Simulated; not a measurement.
# Sr3B: structure types compared, part 3 of 4

Which of 2 starting structures gives the lowest energy for Sr3B? Each is relaxed alike.

DFT PBE, scalar-relativistic, plane waves, PAW.

### 8 Rough relaxation on the coarse mesh (candidate B)

Input file input.yaml:

```yaml
crystal:
  lattice:
    - [3.3939189401, 1.9594800136, 5.7115713069]
    - [-3.3939189401, 1.9594800136, 5.7115713069]
    - [0.0, -3.9189600273, 5.7115713069]
  atoms:
    - { symbol: Sr, position: [0.1775, 0.3225, 0.75] }
    - { symbol: Sr, position: [0.75, 0.1775, 0.3225] }
    - { symbol: Sr, position: [0.3225, 0.75, 0.1775] }
    - { symbol: Sr, position: [0.8225, 0.6775, 0.25] }
    - { symbol: Sr, position: [0.25, 0.8225, 0.6775] }
    - { symbol: Sr, position: [0.6775, 0.25, 0.8225] }
    - { symbol: B, position: [0.5, 0.5, 0.5] }
    - { symbol: B, position: [0.0, 0.0, 0.0] }
basis:
  ecutwfc: 420
kpoints:
  mp_grid: { grid: [3, 3, 3] }
hamiltonian:
  xc: pbe
scf:
  occupations: { method: gaussian, width: 0.1 }
  lower_state_search: "off"
output:
  forces: true
  stress: true
  eigenvalues: true
relax:
  adjacent_minimum: "off"
  f_tol: 0.04
  max_steps: 70
  cell: { stress_tol: 0.4 }
```

Launch:

```bash
> dft run input.yaml --threads 1 --pin off --max-ram 2560MiB --backend cpu --events-out ev --progress --plain --runs-dir out
```

The log of the run:

```text
Warning: RAYON_NUM_THREADS=1 ignored (pool sized by the plan → 1); use --threads N
Engine: dft, aarch64-unknown-linux-gnu
Pseudopotentials: kind: paw
Pseudopotential: Sr, paw, valence charge 10, recommended cutoff 420 eV (normal), Sr.paw
Pseudopotential: B, paw, valence charge 3, recommended cutoff 420 eV (normal), B.paw
Functional definition: PBE
  parameter kappa = 0.804
  parameter beta = 0.06672455060314922
  exchange = pbe_x(kappa = kappa, mu = beta*pi^2/3)
  correlation = pbe_c(beta = beta)
Crystal: 8 atoms, lattice volume = 227.903 Å³
Basis set: ecut = 420 eV, 4465 PW (Γ), exchange–correlation on 96×96×96 points (8 copies of the dense FFT grid, shifted against one another)
Bands: 41, of which v1, the nominal top of the filled ones, is band 33 counted from 1 (32 counted from 0)
Symmetry: 12 space group operations
Space group: R-3c (ITA 167), of the structure as read, at distance tolerance 6.1e-5 Å
k-points: 6 of 27
Non-local potential: Sr, projectors of the file, l = 0: 3, l = 1: 2, l = 2: 2
Non-local potential: B, projectors of the file, l = 0: 2, l = 1: 2, l = 2: 1
PAW form: soft (Blöchl's): semilocal exchange-correlation on the pseudo side does not see the compensation charge
PAW one-centre angular grid: Sr, 110 points (default); XC on 64 Gauss nodes
PAW one-centre angular grid: B, 110 points (default); XC on 64 Gauss nodes
Initial density: superposition of atomic densities (neutral atoms: chi_scale 0, normalization atom), corrected by the library's trained network
Initial wavefunctions: pseudopotential atomic-orbital guess
Functional: x = pbe(κ = 0.804, μ = 0.2195149727645171), c = pbe(β = 0.06672455060314922)
SCF iter   1: F=—  HF=-21568.109637 eV  |F-HF|=—  |Δ(HF+E_count)|=         —  Δρ=4.07e-3  dr2=1.21e-1  ethr=1.77e-3  ⟨swp⟩=12.0  Hψ=1449  notcnv=0
preconditioner: auto → Kerker (q_TF=auto, 2.219 Å⁻¹)  [metal: Δε(μ)=0.061 eV  Ē_g=2.916 eV  σ=0.100 eV  W_gap=0.31  n_scr=52 (ndim 8)  ℏωp=10.4 eV  f_vac=0.000  D(μ)=9.24/eV (n_scr^D=64)]
SCF iter   2: F=—  HF=-21568.098163 eV  |F-HF|=—  |Δ(HF+E_count)|=   1.15e-2  Δρ=2.11e-3  dr2=3.43e-2  ethr=1.83e-4  ⟨swp⟩=1.2  Hψ=300  notcnv=0
SCF iter   3: F=—  HF=-21568.093417 eV  |F-HF|=—  |Δ(HF+E_count)|=   4.75e-3  Δρ=7.36e-4  dr2=3.72e-3  ethr=5.20e-5  ⟨swp⟩=2.0  Hψ=253  notcnv=0
SCF iter   4: F=—  HF=-21568.092771 eV  |F-HF|=—  |Δ(HF+E_count)|=   6.46e-4  Δρ=2.37e-4  dr2=2.82e-4  ethr=5.64e-6  ⟨swp⟩=2.0  Hψ=270  notcnv=0
SCF iter   5: F=—  HF=-21568.092738 eV  |F-HF|=—  |Δ(HF+E_count)|=   3.29e-5  Δρ=5.17e-5  dr2=6.90e-6  ethr=4.28e-7  ⟨swp⟩=2.0  Hψ=293  notcnv=0
SCF iter   6: F=—  HF=-21568.092521 eV  |F-HF|=—  |Δ(HF+E_count)|=   2.17e-4  Δρ=9.38e-6  dr2=2.37e-7  ethr=1.05e-8  ⟨swp⟩=3.0  Hψ=443  notcnv=0
SCF iter   7: F=-21568.092521 eV  HF=-21568.092521 eV  |F-HF|=2.69e-9  |Δ(HF+E_count)|=   9.44e-8  Δρ=2.78e-6  dr2=2.51e-8  ethr=1.52e-10  ⟨swp⟩=10.2  Hψ=1228  notcnv=0
SCF 1 converged in 7 iterations: F = -21568.092521 eV  dr2 = 2.51e-8
relax step   1: F+E_penalty+E_count = -21568.09252137 eV  Δ(F+E_penalty+E_count) = +0.000e0 eV  max|allowed force component| = 1.057e0 eV/Å  Δτ_max = 0.0000 Å  P = +18.279 GPa  Ω = 227.903 Å³  (7 SCF iters, dr2 threshold 1.00e-7 eV, accepted)
Crystal: 8 atoms, lattice volume = 262.706 Å³
Basis set: ecut = 420 eV, 5121 PW (Γ), exchange–correlation on 96×96×96 points (8 copies of the dense FFT grid, shifted against one another)
Initial density: handed on by an earlier stage of this run
Initial wavefunctions: those handed on with the density
SCF iter   1: F=—  HF=-21572.148372 eV  |F-HF|=—  |Δ(HF+E_count)|=         —  Δρ=2.16e-2  dr2=4.42e0  ethr=3.10e-3  ⟨swp⟩=9.0  Hψ=1128  notcnv=0
preconditioner: auto → Kerker (q_TF=auto, 2.167 Å⁻¹)  [metal: Δε(μ)=0.045 eV  Ē_g=2.703 eV  σ=0.100 eV  W_gap=0.25  n_scr=58 (ndim 8)  ℏωp=9.7 eV  f_vac=0.000  D(μ)=8.98/eV (n_scr^D=64)]
SCF iter   2: F=—  HF=-21571.561242 eV  |F-HF|=—  |Δ(HF+E_count)|=   5.87e-1  Δρ=9.15e-3  dr2=8.21e-1  ethr=3.10e-3  ⟨swp⟩=2.5  Hψ=359  notcnv=0  defer=1
SCF iter   3: F=—  HF=-21571.437361 eV  |F-HF|=—  |Δ(HF+E_count)|=   1.24e-1  Δρ=9.35e-4  dr2=3.33e-3  ethr=1.24e-3  ⟨swp⟩=2.5  Hψ=347  notcnv=0  defer=4
SCF iter   4: F=—  HF=-21571.437830 eV  |F-HF|=—  |Δ(HF+E_count)|=   4.69e-4  Δρ=3.31e-4  dr2=6.83e-4  ethr=5.05e-6  ⟨swp⟩=3.2  Hψ=556  notcnv=0  defer=4
SCF iter   5: F=—  HF=-21571.437487 eV  |F-HF|=—  |Δ(HF+E_count)|=   3.43e-4  Δρ=9.08e-5  dr2=6.08e-5  ethr=1.04e-6  ⟨swp⟩=2.0  Hψ=293  notcnv=0  defer=4
SCF iter   6: F=—  HF=-21571.437472 eV  |F-HF|=—  |Δ(HF+E_count)|=   1.50e-5  Δρ=2.88e-5  dr2=4.04e-6  ethr=9.22e-8  ⟨swp⟩=3.0  Hψ=444  notcnv=0  defer=4
SCF iter   7: F=-21571.437472 eV  HF=-21571.437472 eV  |F-HF|=4.61e-8  |Δ(HF+E_count)|=   4.01e-7  Δρ=7.40e-6  dr2=2.59e-7  ethr=1.21e-9  ⟨swp⟩=12.3  Hψ=1280  notcnv=0
SCF 2 converged in 7 iterations: F = -21571.437472 eV  dr2 = 2.59e-7
relax step   2: F+E_penalty+E_count = -21571.43747171 eV  Δ(F+E_penalty+E_count) = -3.345e0 eV  max|allowed force component| = 7.356e-1 eV/Å  Δτ_max = 0.0765 Å  P = +9.437 GPa  Ω = 262.706 Å³  energy of the carried Pulay correction = -4.308e-3 eV  (7 SCF iters, dr2 threshold 8.00e-7 eV, accepted)
Crystal: 8 atoms, lattice volume = 295.835 Å³
Basis set: ecut = 420 eV, 5799 PW (Γ), exchange–correlation on 96×96×96 points (8 copies of the dense FFT grid, shifted against one another)
SCF iter   1: F=—  HF=-21574.192412 eV  |F-HF|=—  |Δ(HF+E_count)|=         —  Δρ=2.13e-2  dr2=5.25e0  ethr=3.10e-3  ⟨swp⟩=8.3  Hψ=1199  notcnv=0
preconditioner: auto → Resta (q_TF=auto, 2.125 Å⁻¹)  ε∞=13.0  [insulator: Δε(μ)=0.103 eV  Ē_g=2.640 eV  σ=0.100 eV  W_gap=0.53  n_scr=58 (ndim 8)  ℏωp=9.2 eV  f_vac=0.000  D(μ)=10.06/eV (n_scr^D=64)  ε∞_Penn≈13.0]
SCF iter   2: F=—  HF=-21573.515701 eV  |F-HF|=—  |Δ(HF+E_count)|=   6.77e-1  Δρ=5.95e-3  dr2=3.22e-1  ethr=3.10e-3  ⟨swp⟩=2.5  Hψ=391  notcnv=0  defer=4
preconditioner: auto → Kerker (q_TF=auto, 2.125 Å⁻¹)  [metal: Δε(μ)=0.054 eV  Ē_g=2.753 eV  σ=0.100 eV  W_gap=0.29  n_scr=58 (ndim 8)  ℏωp=9.2 eV  f_vac=0.000  D(μ)=16.69/eV (n_scr^D=168)]
SCF iter   3: F=—  HF=-21573.488630 eV  |F-HF|=—  |Δ(HF+E_count)|=   2.71e-2  Δρ=1.72e-3  dr2=1.84e-2  ethr=4.87e-4  ⟨swp⟩=2.2  Hψ=305  notcnv=0  defer=5
SCF iter   4: F=—  HF=-21573.493228 eV  |F-HF|=—  |Δ(HF+E_count)|=   4.60e-3  Δρ=1.50e-3  dr2=2.42e-2  ethr=2.80e-5  ⟨swp⟩=2.0  Hψ=300  notcnv=0  defer=5
SCF iter   5: F=—  HF=-21573.490364 eV  |F-HF|=—  |Δ(HF+E_count)|=   2.86e-3  Δρ=3.00e-4  dr2=1.30e-3  ethr=2.80e-5  ⟨swp⟩=2.0  Hψ=308  notcnv=0  defer=5
SCF iter   6: F=—  HF=-21573.490208 eV  |F-HF|=—  |Δ(HF+E_count)|=   1.56e-4  Δρ=8.20e-5  dr2=8.87e-5  ethr=1.97e-6  ⟨swp⟩=1.7  Hψ=255  notcnv=0  defer=5
SCF iter   7: F=—  HF=-21573.489995 eV  |F-HF|=—  |Δ(HF+E_count)|=   2.13e-4  Δρ=2.02e-5  dr2=4.33e-6  ethr=1.34e-7  ⟨swp⟩=2.0  Hψ=286  notcnv=0  defer=5
SCF iter   8: F=-21573.489994 eV  HF=-21573.489994 eV  |F-HF|=8.89e-9  |Δ(HF+E_count)|=   1.25e-7  Δρ=3.87e-6  dr2=7.48e-8  ethr=1.21e-9  ⟨swp⟩=12.5  Hψ=1208  notcnv=0
SCF 3 converged in 8 iterations: F = -21573.489994 eV  dr2 = 7.48e-8
relax step   3: F+E_penalty+E_count = -21573.48999441 eV  Δ(F+E_penalty+E_count) = -2.053e0 eV  max|allowed force component| = 4.431e-1 eV/Å  Δτ_max = 0.1935 Å  P = +3.495 GPa  Ω = 295.835 Å³  energy of the carried Pulay correction = -7.881e-3 eV  (8 SCF iters, dr2 threshold 8.00e-7 eV, accepted)
[... 11 lines left out ...]
relax step   4: F+E_penalty+E_count = -21574.06150197 eV  Δ(F+E_penalty+E_count) = -5.715e-1 eV  max|allowed force component| = 5.218e-2 eV/Å  Δτ_max = 0.1949 Å  P = +0.697 GPa  Ω = 312.335 Å³  energy of the carried Pulay correction = -9.500e-3 eV  (7 SCF iters, dr2 threshold 8.00e-7 eV, accepted)
[... 11 lines left out ...]
relax step   5: F+E_penalty+E_count = -21574.14408828 eV  Δ(F+E_penalty+E_count) = -8.259e-2 eV  max|allowed force component| = 9.671e-3 eV/Å  Δτ_max = 0.0179 Å  P = -0.071 GPa  Ω = 321.813 Å³  energy of the carried Pulay correction = -1.039e-2 eV  (6 SCF iters, dr2 threshold 8.00e-7 eV, accepted)
[... 11 lines left out ...]
relax step   6: F+E_penalty+E_count = -21574.16574755 eV  Δ(F+E_penalty+E_count) = -2.166e-2 eV  max|allowed force component| = 1.271e-2 eV/Å  Δτ_max = 0.0336 Å  P = +0.195 GPa  Ω = 315.397 Å³  energy of the carried Pulay correction = -9.790e-3 eV  (6 SCF iters, dr2 threshold 6.01e-7 eV, accepted)
Basis set: ecut = 420 eV, 6167 PW (Γ), exchange–correlation on 120×120×120 points (8 copies of the dense FFT grid, shifted against one another)
Initial wavefunctions: pseudopotential atomic-orbital guess (no wavefunctions were taken with the density)
iter 1 solved again at ethr=1.72e-6 eV; its pass at ethr=3.10e-3 eV (dr2=1.13e-3 eV) is discarded
SCF iter   1: F=—  HF=-21574.203487 eV  |F-HF|=—  |Δ(HF+E_count)|=         —  Δρ=3.55e-4  dr2=3.15e-4  ethr=1.72e-6  ⟨swp⟩=3.7  Hψ=1962  notcnv=0
preconditioner: auto → Kerker (q_TF=auto, 2.102 Å⁻¹)  [metal: Δε(μ)=0.014 eV  Ē_g=2.795 eV  σ=0.100 eV  W_gap=0.08  n_scr=58 (ndim 8)  ℏωp=8.9 eV  f_vac=0.000  D(μ)=15.94/eV (n_scr^D=144)]
SCF iter   2: F=—  HF=-21574.203799 eV  |F-HF|=—  |Δ(HF+E_count)|=   3.12e-4  Δρ=1.81e-4  dr2=2.40e-5  ethr=4.77e-7  ⟨swp⟩=2.0  Hψ=304  notcnv=0
SCF iter   3: F=—  HF=-21574.203927 eV  |F-HF|=—  |Δ(HF+E_count)|=   1.28e-4  Δρ=4.94e-5  dr2=2.07e-6  ethr=3.64e-8  ⟨swp⟩=2.0  Hψ=306  notcnv=0
SCF iter   4: F=—  HF=-21574.203986 eV  |F-HF|=—  |Δ(HF+E_count)|=   5.87e-5  Δρ=4.27e-6  dr2=4.72e-8  ethr=3.14e-9  ⟨swp⟩=2.0  Hψ=307  notcnv=0
iter 5 did not close the SCF: its close was put off for the readings that it lacked (scf_convergence_deferred on its scf_iter line)
SCF iter   5: F=-21574.203986 eV  HF=-21574.203986 eV  |F-HF|=4.44e-10  |Δ(HF+E_count)|=   4.45e-8  Δρ=8.09e-7  dr2=3.87e-9  ethr=7.16e-11  ⟨swp⟩=2.0  Hψ=305  notcnv=0
SCF iter   6: F=-21574.203986 eV  HF=-21574.203986 eV  |F-HF|=5.82e-11  |Δ(HF+E_count)|=  8.33e-10  Δρ=2.81e-7  dr2=3.87e-10  ethr=5.86e-12  ⟨swp⟩=4.8  Hψ=1239  notcnv=0
SCF 7 converged in 6 iterations: F = -21574.203986 eV  dr2 = 3.87e-10
relax step   7: F+E_penalty+E_count = -21574.20398580 eV  Δ(F+E_penalty+E_count) = -3.824e-2 eV  max|allowed force component| = 1.413e-2 eV/Å  Δτ_max = 0.0000 Å  P = +0.302 GPa  Ω = 315.397 Å³  stress off target by 3.59e-1 GPa  SCF on the basis re-selected at this cell (its energy is not comparable with the rows above)  (6 SCF iters)
basis re-selected at this cell: Δ(F+E_penalty+E_count) = -3.824e-2 eV, ΔP = +0.107 GPa vs the last step (what re-selecting the basis moved, of the pressure what is left beyond the Pulay correction that the steps carried, after the strain that the cell walked since its last selection, with what the two solves' SCF thresholds leave and, on support functions, any second-order correction that the steps lacked; it is no measure of the basis error at this ecutwfc). The dense FFT grid was sized anew with the basis: this SCF ran on 60×60×60 points, the steps before it on 48×48×48, so part of this shift can come from that change (see relax.cell in the input reference). This SCF's stress stands 3.59e-1 GPa from its target on what of the cell is left free (relax.cell.stress_tol is 4.00e-1 GPa) and its largest allowed force component is 1.41e-2 eV/Å (relax.f_tol is 4.00e-2 eV/Å): within both
SCF converged after 6 iterations
Free energy (F): -21574.203986 eV
Harris-Foulkes:  -21574.203986 eV  (|F-HF|=5.82e-11)
Internal energy: -21574.124241 eV  (E = F + TS)
E sigma→0 (E₀):  -21574.164114 eV
Entropy (-TS):   -0.079745 eV (-9.968 meV/atom)
Fermi energy:    5.588959 eV
--- Per-component energies (eV) ---
  E_band       = -740.436621
  E_kinetic    = 1540.965112
  E_local      = -4571.019097  (includes V_loc(G=0)·N_el)
  E_nonlocal   = 1242.441671
  E_hartree    = 1164.130088
  E_xc         = -1091.741130
  E_vxc        = -1031.983574  (∫ρ·V_xc dr)
  E_paw        = -16324.944430  (= ΣΔE_a)
  E_vpaw       = -249.101013  (= ΣTr[D̂ρ^β])
  E_aug_tail   = -0.000010  (compensation charges beyond the density's cutoff)
  E_ewald      = -3533.956444
  E_smearing   = -0.079745  (= −TS)
  E_closure    = 0.000000  (closes the sum)
  Σ components = -21574.203986   (vs F -21574.203986, Δ=0.00e0)
--- Forces (eV/Å), atoms counted from 1 ---
  atom   1  Sr     0.01413205     0.00000000    -0.00000000
  atom   2  Sr    -0.00706602     0.01223871     0.00000000
  atom   3  Sr    -0.00706602    -0.01223871    -0.00000000
  atom   4  Sr    -0.01413205    -0.00000000     0.00000000
  atom   5  Sr     0.00706602    -0.01223871    -0.00000000
  atom   6  Sr     0.00706602     0.01223871     0.00000000
  atom   7  B      0.00000000     0.00000000     0.00000000
  atom   8  B      0.00000000     0.00000000    -0.00000000
  max |Σ_I F_I| component: 1.73e-18 eV/Å
--- Stress (GPa, compression-positive) ---
        0.358800      -0.000000      -0.000000
       -0.000000       0.358800       0.000000
       -0.000000       0.000000       0.189758
  P = ⅓ Tr σ = 0.3025 GPa (3.025 kbar)
--- Band table (eV; the first three rows and the last of 6) ---
  k-point 0: bands = ["-30.2781", "-30.2608", "-30.2546", "-30.2546", "-30.2526", "-30.2526", "-12.4901", "-12.4351", "-12.4351", "-12.3841", "-12.3579", "-12.3539", "-12.3539", "-12.3287", "-12.3284", "-12.3284", "-12.3162", "-12.2785", "-12.2785", "-12.1243", "-12.1243", "-12.1234", "-12.0857", "-12.0857", "-0.2595", "0.7616", "3.5298", "3.8684", "4.4173", "4.4173", "5.3840", "5.3840", "5.4071", "5.5765", "5.9015", "6.0152", "6.0152", "6.5997", "6.5997", "6.6844", "7.6680"]
  k-point 1: bands = ["-30.2721", "-30.2608", "-30.2576", "-30.2553", "-30.2538", "-30.2537", "-12.4704", "-12.4575", "-12.4399", "-12.3829", "-12.3684", "-12.3533", "-12.3379", "-12.3290", "-12.3207", "-12.3064", "-12.2966", "-12.2848", "-12.2450", "-12.1776", "-12.1246", "-12.1189", "-12.1014", "-12.1007", "0.0169", "0.5198", "3.4891", "4.1024", "4.2684", "4.6276", "4.7548", "5.0195", "5.5971", "5.6317", "5.9465", "6.0315", "6.2939", "6.3873", "6.7954", "6.9909", "7.4104"]
  k-point 2: bands = ["-30.2709", "-30.2599", "-30.2573", "-30.2571", "-30.2562", "-30.2519", "-12.4661", "-12.4413", "-12.4353", "-12.3780", "-12.3673", "-12.3568", "-12.3466", "-12.3402", "-12.3209", "-12.3093", "-12.2939", "-12.2860", "-12.2372", "-12.1490", "-12.1398", "-12.1361", "-12.1294", "-12.0846", "0.0447", "0.5389", "3.3706", "3.9979", "4.1131", "4.8937", "4.9302", "5.2381", "5.3824", "5.4566", "5.9777", "6.0703", "6.3234", "6.4751", "6.6605", "6.8077", "7.2946"]
  k-point 5: bands = ["-30.2665", "-30.2645", "-30.2598", "-30.2566", "-30.2535", "-30.2523", "-12.4587", "-12.4368", "-12.4138", "-12.4052", "-12.3730", "-12.3520", "-12.3413", "-12.3238", "-12.3229", "-12.3080", "-12.3005", "-12.2942", "-12.2022", "-12.1960", "-12.1489", "-12.1320", "-12.1118", "-12.0986", "0.2828", "0.2993", "3.5346", "3.7410", "4.1152", "4.6767", "5.0591", "5.3709", "5.6218", "5.6236", "5.8334", "5.9646", "6.3961", "6.5338", "6.5784", "6.7660", "7.0957"]
--- Relaxed structure (6 steps of the walk, 6 accepted, 1 SCFs on fresh bases) ---
  F+E_penalty+E_count = -21574.20398580 eV   max|allowed force component| = 1.413e-2 eV/Å   (the final SCF, on the basis selected at the relaxed cell)
  cell:  # Å, volume = 315.3970 Å³
    - [3.6258704259861902, 2.0933972664696205, 6.9253597857793]
    - [-3.6258704259861902, 2.0933972664696205, 6.9253597857793]
    - [-5.1956255207122485e-34, -4.186794532999867, 6.925359785760974]
  atoms:
    - { symbol: Sr, position: [0.10142718717275773, 0.39857281282724233, 0.7500000000000002] }
    - { symbol: Sr, position: [0.75, 0.10142718717275773, 0.39857281282724233] }
    - { symbol: Sr, position: [0.3985728128272425, 0.75, 0.10142718717275762] }
    - { symbol: Sr, position: [0.8985728128272423, 0.6014271871727577, 0.2500000000000001] }
    - { symbol: Sr, position: [0.25000000000000017, 0.8985728128272423, 0.6014271871727578] }
    - { symbol: Sr, position: [0.6014271871727576, 0.25, 0.8985728128272423] }
    - { symbol: B, position: [0.5, 0.5, 0.5000000000000001] }
    - { symbol: B, position: [-2.120550773165045e-19, 1.5768892885155554e-18, -1.3648342112005257e-18] }
```

Run time: 27 s. Hardware: 1 thread of Arm Neoverse V2, shared host; peak memory 0.54 GiB.

Step by step:

| step | E - E(step 1) (eV/cell) | largest force component (eV/Å) | pressure (GPa) | volume (Å³) |
| --- | --- | --- | --- | --- |
| 1 | 0.0000 | 1.0572 | 18.28 | 227.90 |
| 2 | -3.3450 | 0.7356 | 9.44 | 262.71 |
| 3 | -5.3975 | 0.4431 | 3.50 | 295.83 |
| 4 | -5.9690 | 0.0522 | 0.70 | 312.33 |
| 5 | -6.0516 | 0.0097 | -0.07 | 321.81 |
| 6 | -6.0732 | 0.0127 | 0.20 | 315.40 |
| 7 | -6.1115 | 0.0141 | 0.30 | 315.40 |

Step 1 is the start. Step 7 repeats the geometry before it on a plane-wave basis chosen anew for that cell, so its energy need not be comparable with the rows above.

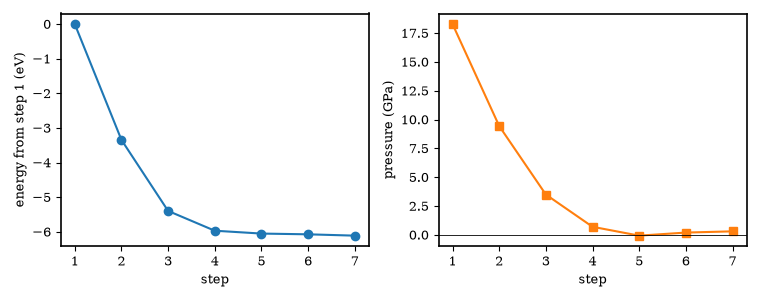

Energy and pressure along the relaxation.

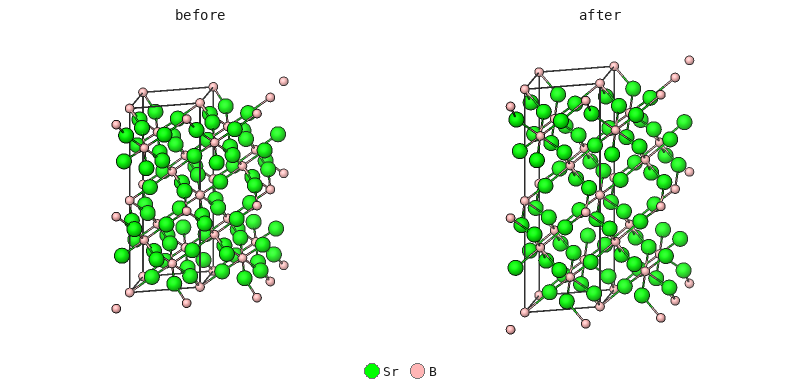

Before and after, at one scale.

Lengths and angles in the start's conventional setting:

|  | before | after | change |
| --- | --- | --- | --- |
| a (Å) | 6.788 | 7.252 | +6.8 % |
| b (Å) | 6.788 | 7.252 | +6.8 % |
| c (Å) | 17.135 | 20.776 | +21.3 % |
| volume (Å³/atom) | 28.49 | 39.42 | +38.4 % |
| shortest distance (Å) | 2.474 | 2.922 | +18.1 % |
| space group (0.01 Å) | R-3c | R-3c | same |

The run keeps the 12 symmetry operations of the start, so it could not have lowered the symmetry.

[end of part 3 of 4]
